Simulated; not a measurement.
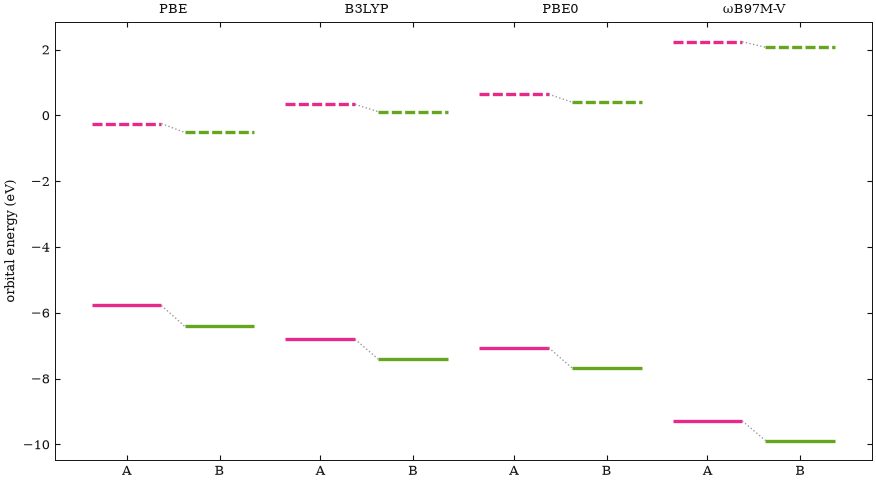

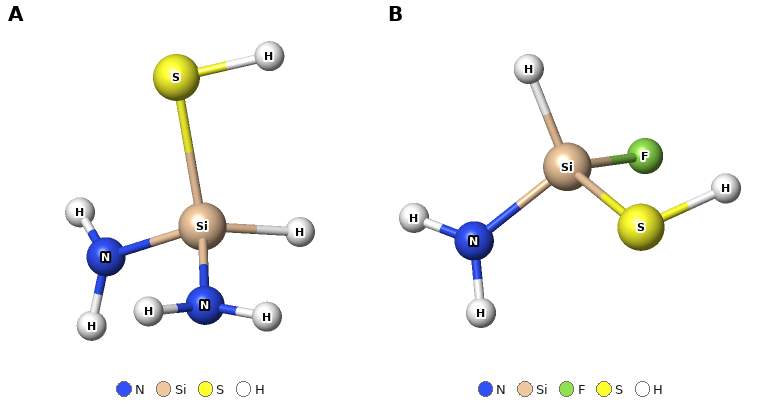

One change: A, SiN₂H₆S (SMILES N[SiH](N)S), becomes B, SiNH₄SF (SMILES N[Si@H](F)S). NH₂ on Si is replaced by F. HOMO (solid) and LUMO (dashed) computed in def2-TZVPP at PBE0-D4/def2-TZVP geometries, both minima by their frequencies, gas phase. Empty levels above zero depend strongly on the basis.

What does the change do to HOMO and LUMO?

Answer. PBE: the HOMO falls by 0.63 eV, the LUMO falls by 0.27 eV, and the separation goes from 5.53 to 5.89 eV. B3LYP: the HOMO falls by 0.61 eV, the LUMO falls by 0.23 eV, and the separation goes from 7.14 to 7.52 eV. PBE0: the HOMO falls by 0.62 eV, the LUMO falls by 0.24 eV, and the separation goes from 7.70 to 8.07 eV. ωB97M-V: the HOMO falls by 0.60 eV, the LUMO falls by 0.17 eV, and the separation goes from 11.52 to 11.95 eV.

Do the functionals agree on the effect?

Answer. They agree on the direction for both levels; the HOMO shift lies between −0.63 and −0.60 eV and the LUMO shift between −0.27 and −0.17 eV, while the separations themselves differ by up to 6.1 eV between functionals.
